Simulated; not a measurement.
**Run report: CH₆OSn, geometry relaxation (part 1 of 2)**

The run: geometry relaxation of CH₆OSn. Method and program: UKS PBE-D4/def2-SVP.

The input holds or restrains some coordinates. It belongs to a series of runs on one base structure; here: pulled along the bonds that form and break, towards end B. Figures and captions count atoms from 1; the log counts them from 0 in places.

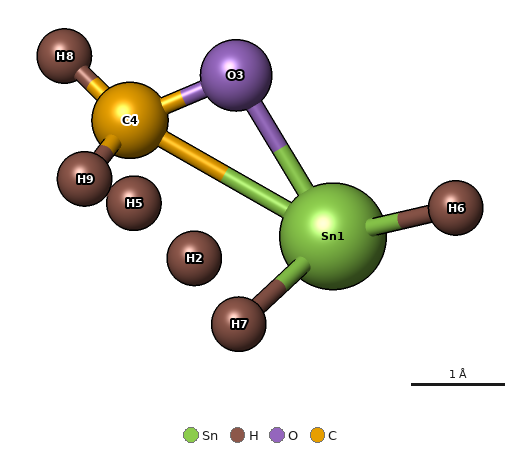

**Figure 1.** The input geometry (ball-and-stick view, seen at a tilt; atoms are numbered from 1 in the order of the input). Sticks mark near contacts. Bond lengths as drawn: C–H 1.09 to 1.10 Å, C–O 1.26 Å, C–Sn 2.52 Å, H–Sn 1.79 to 1.81 Å and O–Sn 2.02 Å.

### The input
```yaml
crystal:
  periodic: [false, false, false]
  atoms:
    - { symbol: Sn, position_ang: [-1.2774, 0.663, 0.244] }
    - { symbol: H, position_ang: [-0.6833, -0.5486, -1.5473] }
    - { symbol: O, position_ang: [0.0249, -0.6795, 1.0161] }
    - { symbol: C, position_ang: [0.8485, -0.6792, 0.0608] }
    - { symbol: H, position_ang: [0.189, -0.7797, -1.1685] }
    - { symbol: H, position_ang: [-1.8906, 1.4873, 1.7377] }
    - { symbol: H, position_ang: [-0.0917, 1.9512, -0.1507] }
    - { symbol: H, position_ang: [1.4147, -1.6137, -0.0611] }
    - { symbol: H, position_ang: [1.4659, 0.1992, -0.131] }
magnetization:
  spin_polarized: true
basis:
  gaussian: { orbitals: def2-SVP }
hamiltonian:
  xc: pbe
  dispersion: d4
relax:
  f_tol: 0.15
  max_steps: 25
  restrain:
    - { distance: [4, 1], at: 0.62, k: 30.0 }
    - { distance: [0, 3], at: 2.15, k: 30.0 }
    - { distance: [0, 1], at: 3.0, k: 30.0 }
    - { distance: [4, 3], at: 2.37, k: 30.0 }
output:
  orbitals: {}
```

Run on 2 threads of INTEL XEON PLATINUM @ 2.30GHz (Emerald Rapids), 24 GiB of memory available, shared host.

Run as:
```bash
dft run input.yaml --threads 2 --pin off --max-ram 3072MiB --backend cpu --events-out ev --progress --plain --runs-dir out
```

### The program's output
```
The last accepted step is kept in [file] (removed where the run ends without a failure and the disk answers)
Engine: dft, x86_64-unknown-linux-gnu
Functional definition: PBE
  parameter kappa = 0.804
  parameter beta = 0.06672455060314922
  exchange = pbe_x(kappa = kappa, mu = beta*pi^2/3)
  correlation = pbe_c(beta = beta)
940 factors; their error is unknown
mean field evaluation 1: about -8993.0747 eV, gradient 4.4e1 eV
mean field evaluation 2: about -8869.2428 eV, gradient 1.5e2 eV
mean field evaluation 4: about -9000.1734 eV, gradient 2.7e1 eV
mean field evaluation 8: about -9003.4208 eV, gradient 7.9e-2 eV
mean field evaluation 16: about -9003.3979 eV, gradient 3.3e-5 eV
mean field -9003.39793991 eV, -330.8687715695 hartree, gradient 3.3e-5 eV, S^2 0.000000; 0 other end points of the search recorded, 0 dependent functions left out
the calculation of the forces begins
reference -9003.39797665 eV, -330.8687729197 hartree; 21, 21 occupied and 63, 63 virtual orbitals, 940 factors
relax step   1: F+E_penalty+E_count = -9003.57171975 eV  Δ(F+E_penalty+E_count) = +0.000e0 eV  max|allowed force component| = 3.736e0 eV/Å  E_restraint = 26.74776426 eV  max|allowed force component, restraints' pulls added| = 2.967e1 eV/Å  Δτ_max = 0.0000 Å  (31 SCF iters, accepted)
  distance H 4 - H 1 = 0.9787 Å
  distance Sn 0 - C 3 = 2.5208 Å
  distance Sn 0 - H 1 = 2.2427 Å
  distance H 4 - C 3 = 1.3986 Å
these checks for a lower state are left out or cut short: starts, cluster_reference, orbital_swaps, neighbouring_geometries, increment
940 factors; their error is unknown
mean field -9003.09552987 eV, -330.8576582054 hartree, gradient 2.0e-5 eV, S^2 0.000000; 0 other end points of the search recorded, 0 dependent functions left out
[... from here on the field's lines of each further geometry are left out, up to the last ...]
relax step   2: F+E_penalty+E_count = -9003.26037127 eV  Δ(F+E_penalty+E_count) = +3.113e-1 eV  max|allowed force component| = 4.543e0 eV/Å  E_restraint = 12.87350156 eV  max|allowed force component, restraints' pulls added| = 1.913e1 eV/Å  Δτ_max = 0.1948 Å  (39 SCF iters, accepted)
relax step   3: F+E_penalty+E_count = -9002.65359853 eV  Δ(F+E_penalty+E_count) = +6.068e-1 eV  max|allowed force component| = 6.122e0 eV/Å  E_restraint = 4.71693561 eV  max|allowed force component, restraints' pulls added| = 8.050e0 eV/Å  Δτ_max = 0.1947 Å  (53 SCF iters, accepted)
relax step   4: F+E_penalty+E_count = -9002.29545185 eV  Δ(F+E_penalty+E_count) = +3.581e-1 eV  max|allowed force component| = 6.701e0 eV/Å  E_restraint = 1.40592433 eV  max|allowed force component, restraints' pulls added| = 2.735e0 eV/Å  Δτ_max = 0.1949 Å  (78 SCF iters, accepted)
relax step   5: F+E_penalty+E_count = -9002.36967993 eV  Δ(F+E_penalty+E_count) = -7.423e-2 eV  max|allowed force component| = 5.849e0 eV/Å  E_restraint = 0.90545404 eV  max|allowed force component, restraints' pulls added| = 1.288e0 eV/Å  Δτ_max = 0.0961 Å  (40 SCF iters, accepted)
relax step   6: F+E_penalty+E_count = -9002.53735405 eV  Δ(F+E_penalty+E_count) = -1.677e-1 eV  max|allowed force component| = 4.233e0 eV/Å  E_restraint = 0.67550760 eV  max|allowed force component, restraints' pulls added| = 2.955e0 eV/Å  Δτ_max = 0.1436 Å  (60 SCF iters, accepted)
relax step   7: F+E_penalty+E_count = -9002.87787790 eV  Δ(F+E_penalty+E_count) = -3.405e-1 eV  max|allowed force component| = 2.430e0 eV/Å  E_restraint = 0.41829948 eV  max|allowed force component, restraints' pulls added| = 2.024e0 eV/Å  Δτ_max = 0.1985 Å  (54 SCF iters, accepted)
relax step   8: F+E_penalty+E_count = -9003.07256627 eV  Δ(F+E_penalty+E_count) = -1.947e-1 eV  max|allowed force component| = 2.601e0 eV/Å  E_restraint = 0.21479458 eV  max|allowed force component, restraints' pulls added| = 1.957e0 eV/Å  Δτ_max = 0.1950 Å  (40 SCF iters, accepted)
relax step   9: F+E_penalty+E_count = -9003.35280076 eV  Δ(F+E_penalty+E_count) = -2.802e-1 eV  max|allowed force component| = 2.245e0 eV/Å  E_restraint = 0.16664042 eV  max|allowed force component, restraints' pulls added| = 1.828e0 eV/Å  Δτ_max = 0.1949 Å  (40 SCF iters, accepted)
relax step  10: F+E_penalty+E_count = -9003.61852393 eV  Δ(F+E_penalty+E_count) = -2.657e-1 eV  max|allowed force component| = 2.221e0 eV/Å  E_restraint = 0.14697441 eV  max|allowed force component, restraints' pulls added| = 1.082e0 eV/Å  Δτ_max = 0.2000 Å  (39 SCF iters, accepted)
relax step  11: F+E_penalty+E_count = -9003.81167454 eV  Δ(F+E_penalty+E_count) = -1.932e-1 eV  max|allowed force component| = 2.144e0 eV/Å  E_restraint = 0.14190629 eV  max|allowed force component, restraints' pulls added| = 7.732e-1 eV/Å  Δτ_max = 0.1998 Å  (37 SCF iters, accepted)
relax step  12: F+E_penalty+E_count = -9003.93839397 eV  Δ(F+E_penalty+E_count) = -1.267e-1 eV  max|allowed force component| = 2.085e0 eV/Å  E_restraint = 0.13943291 eV  max|allowed force component, restraints' pulls added| = 4.471e-1 eV/Å  Δτ_max = 0.1986 Å  (32 SCF iters, accepted)
relax step  13: F+E_penalty+E_count = -9004.00026245 eV  Δ(F+E_penalty+E_count) = -6.187e-2 eV  max|allowed force component| = 2.094e0 eV/Å  E_restraint = 0.13411368 eV  max|allowed force component, restraints' pulls added| = 2.337e-1 eV/Å  Δτ_max = 0.1989 Å  (32 SCF iters, accepted)
relax step  14: F+E_penalty+E_count = -9004.01197602 eV  Δ(F+E_penalty+E_count) = -1.171e-2 eV  max|allowed force component| = 2.038e0 eV/Å  E_restraint = 0.13368290 eV  max|allowed force component, restraints' pulls added| = 1.910e-1 eV/Å  Δτ_max = 0.1265 Å  (31 SCF iters, accepted)
relax step  15: F+E_penalty+E_count = -9004.02811319 eV  Δ(F+E_penalty+E_count) = -1.614e-2 eV  max|allowed force component| = 1.657e0 eV/Å  E_restraint = 0.14850737 eV  max|allowed force component, restraints' pulls added| = 3.361e-1 eV/Å  Δτ_max = 0.0934 Å  (32 SCF iters, accepted)
relax step  16: F+E_penalty+E_count = -9004.02232367 eV  Δ(F+E_penalty+E_count) = +5.790e-3 eV  max|allowed force component| = 1.781e0 eV/Å  E_restraint = 0.14079292 eV  max|allowed force component, restraints' pulls added| = 2.805e-1 eV/Å  Δτ_max = 0.0507 Å  (32 SCF iters, accepted)
the calculation of the forces begins
reference -9003.86097992 eV, -330.8857879758 hartree; 21, 21 occupied and 63, 63 virtual orbitals, 940 factors
relax step  17: F+E_penalty+E_count = -9004.01264875 eV  Δ(F+E_penalty+E_count) = +9.675e-3 eV  max|allowed force component| = 1.908e0 eV/Å  E_restraint = 0.12897444 eV  max|allowed force component, restraints' pulls added| = 8.853e-2 eV/Å  Δτ_max = 0.0282 Å  (31 SCF iters, accepted)
```

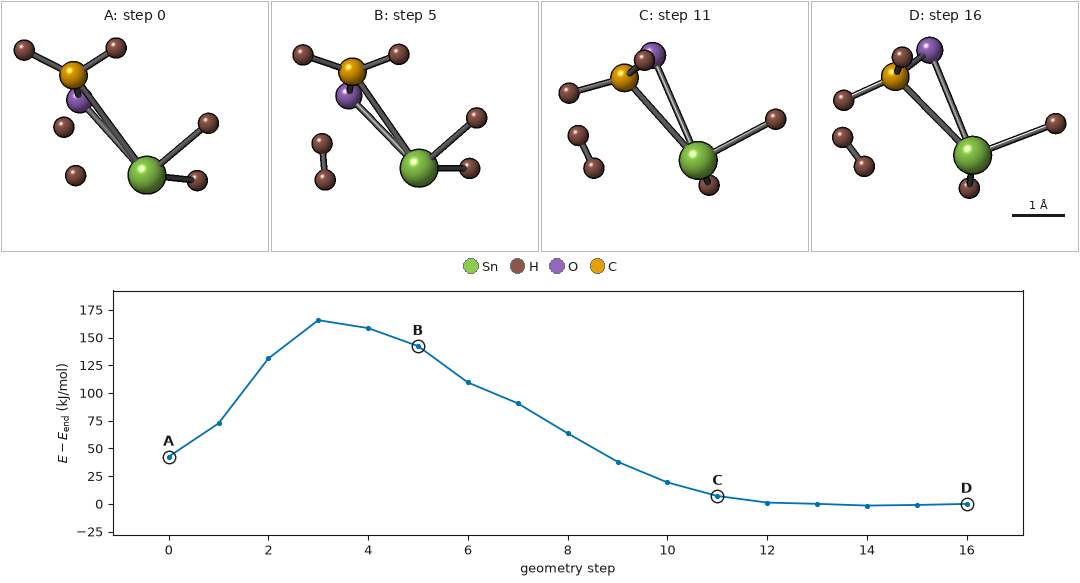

**Figure 2.** Frames of the restrained relaxation (ball-and-stick view, seen at a tilt) above the curves, on which the letters mark them (the first geometry is step 0 here and step 1 in the log).

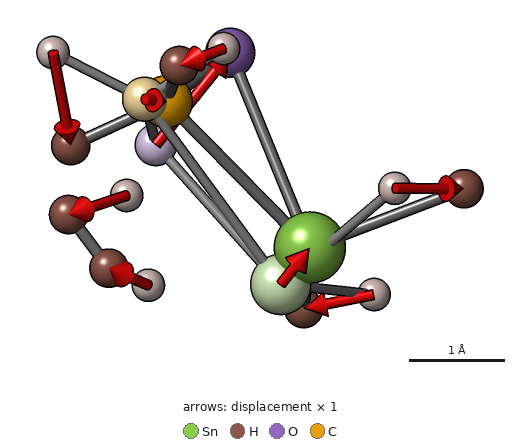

**Figure 3.** Start (faint) and end (solid) with the displacements as red arrows, at true length (ball-and-stick view, seen at a tilt). The two geometries are laid on each other by the best rigid fit. O3 moves most after the best rigid fit: 1.25 Å. By element the largest moves are O 1.25 Å, H 1.18 Å, Sn 0.51 Å, C 0.34 Å. Among the contacts that change: Sn1–C4 2.521 → 2.180 Å, Sn1–O3 2.023 → 2.309 Å, H2–H5 0.979 → 0.706 Å, Sn1–H6 1.813 → 1.746 Å. New bonds form: H2–H5 (0.98 → 0.71 Å). Among the angles that change: Sn1–C4–H8 153.5° → 107.9°, C4–Sn1–H7 79.0° → 112.2°, Sn1–O3–C4 97.5° → 67.8°. The energy falls by 42.5 kJ/mol in 16 geometry steps. Largest force component: 3.7 eV/Å at the start, 1.9 eV/Å at the end. (Atoms are counted from 1 in the order of the input.)

```
  distance H 4 - H 1 = 0.7063 Å
  distance Sn 0 - C 3 = 2.1803 Å
  distance Sn 0 - H 1 = 3.0072 Å
  distance H 4 - C 3 = 2.3835 Å
940 factors; their error is unknown
mean field -9003.86094332 eV, -330.8857866309 hartree, gradient 2.4e-5 eV, S^2 0.000000; 1 other end points of the search recorded, 0 dependent functions left out
the calculation of the forces begins
reference -9003.86097992 eV, -330.8857879758 hartree; 21, 21 occupied and 63, 63 virtual orbitals, 940 factors
Total energy: -9004.01268535 eV, -330.8913630475 hartree
Atom 0 at    -0.847126     1.008694     0.307590 Å, force    -0.667277     0.754884     0.185682 eV/Å
Atom 1 at    -0.327346    -0.803593    -2.035199 Å, force    -1.908266     1.526919    -0.651291 eV/Å
Atom 2 at     0.850164    -0.010254     1.496578 Å, force    -0.012333    -0.008991    -0.019586 eV/Å
Atom 3 at     0.702767    -0.524714     0.310423 Å, force     0.718958    -0.426195     0.408548 eV/Å
Atom 4 at     0.200988    -1.253271    -1.902817 Å, force     1.859454    -1.776804     0.114478 eV/Å
Atom 5 at    -2.009935     0.770741     1.587773 Å, force    -0.003940    -0.005190    -0.000136 eV/Å
Atom 6 at    -0.195155     2.606698     0.572414 Å, force     0.003030    -0.002702    -0.009168 eV/Å
Atom 7 at     0.204331    -1.518971     0.176417 Å, force    -0.016830    -0.046381    -0.010383 eV/Å
Atom 8 at     1.421311    -0.275330    -0.513177 Å, force     0.027205    -0.015540    -0.018144 eV/Å
Dipole moment:    -0.195353    -0.053948    -0.446855 e Å
```

### Trajectory as extended XYZ (Å, eV, eV/Å), 17 frames, from step=1 to step=17
```
9
Properties=species:S:1:pos:R:3:forces:R:3 step=1 energy=-9003.57172
Sn   -1.2774    0.6630    0.2440   -2.3598   2.2805  -0.0278
H    -0.6833   -0.5486   -1.5473   -0.1952   0.4171   0.8282
O     0.0249   -0.6795    1.0161   -1.7037  -0.1577   1.7243
C     0.8485   -0.6792    0.0608    3.7365  -2.2565  -1.7769
H     0.1890   -0.7797   -1.1685    0.0673   0.0476   0.1077
H    -1.8906    1.4873    1.7377   -0.1069  -0.3392  -0.2870
H    -0.0917    1.9512   -0.1507   -0.1803  -0.2428  -0.1147
H     1.4147   -1.6137   -0.0611    0.4396  -0.5092  -0.1099
H     1.4659    0.1992   -0.1310    0.3025   0.7602  -0.3440
9
Properties=species:S:1:pos:R:3:forces:R:3 step=2 energy=-9003.26037
Sn   -1.2450    0.7095    0.3568   -3.8300   2.3703  -1.2829
H    -0.6124   -0.6403   -1.6564   -1.3882   0.5430  -0.0694
O     0.0044   -0.6801    1.0566   -0.5770  -0.5007   1.1846
C     0.8771   -0.6467    0.1671    4.5428  -3.4642  -1.0355
H     0.0800   -0.7835   -1.3299    1.4307  -0.3531   0.5146
H    -1.8933    1.4862    1.7396   -0.1355   0.2838   0.8708
H    -0.0922    1.9501   -0.1517    0.1413  -0.0908  -0.0470
H     1.4131   -1.6112   -0.0562   -0.1906   0.1825   0.0507
H     1.4684    0.2161   -0.1259    0.0065   1.0293  -0.1859
9
Properties=species:S:1:pos:R:3:forces:R:3 step=3 energy=-9002.65360
Sn   -1.2060    0.7351    0.4356   -4.7943   2.5955  -1.9812
H    -0.5910   -0.7138   -1.7872   -4.7014   0.9544  -1.9016
O    -0.0131   -0.6909    1.0952   -0.8930  -0.7030   2.1818
C     0.9231   -0.6065    0.3201    6.1219  -4.2931  -2.4291
H     0.0077   -0.8186   -1.5072    4.8283  -0.9443   1.9815
H    -1.8944    1.4983    1.7687   -0.1104   0.5574   1.3450
H    -0.0849    1.9501   -0.1516    0.3493  -0.0065   0.0101
H     1.3996   -1.5972   -0.0519   -0.4441   0.8587   0.5139
H     1.4590    0.2436   -0.1218   -0.3563   0.9808   0.2796
9
Properties=species:S:1:pos:R:3:forces:R:3 step=4 energy=-9002.29545
Sn   -1.1423    0.7308    0.4732   -5.7364   3.3246  -1.4859
H    -0.6167   -0.7968   -1.9616   -3.8146   0.5548  -1.5291
O    -0.0194   -0.7142    1.1889   -0.6217  -0.7078   2.1545
C     0.9066   -0.5705    0.3957    6.7010  -4.3782  -2.5200
H     0.0017   -0.8739   -1.6863    3.9095  -0.5782   1.5605
H    -1.8783    1.5235    1.8387    0.2131   0.2377   0.7164
H    -0.0500    1.9505   -0.1481    0.3712   0.0324   0.0238
H     1.3851   -1.5441   -0.0162   -0.4205   0.8303   0.4768
H     1.4132    0.2947   -0.0842   -0.6017   0.6844   0.6031
```

The PBE-D4/def2-SVP relaxation behind this (9 atoms in its input) needed 23 s on 2 threads of Intel Xeon Platinum 8581C (Emerald Rapids). The machine was shared with other jobs. The program was a development build.
